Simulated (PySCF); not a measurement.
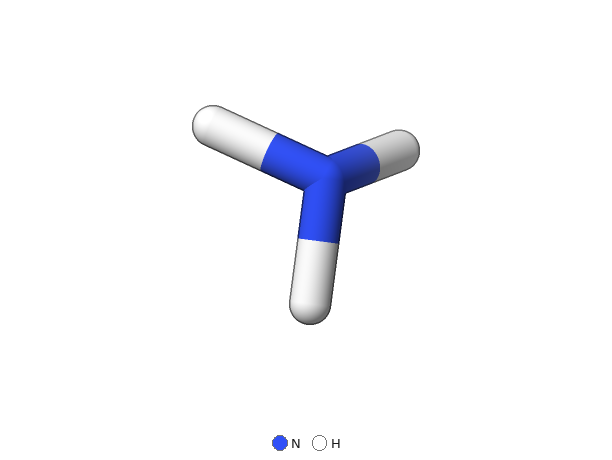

Every bond is drawn as one stick, whatever its order.

The computed structure is the end point of a PBE0-D4/def2-TZVP optimisation. No frequency run is at hand to confirm it as a minimum.

What does the picture show?

It has 4 atoms: 1 nitrogen and 3 hydrogen (NH₃). The point group is C3v. Coordination: 1 N trigonal pyramidal.

Cost: a run of the PBE0-D4/def2-TZVP relaxation behind this (4 atoms in its input) took 3.4 s (wall time) on 4 threads of Arm Neoverse V1. The host was shared, so the time is rough.
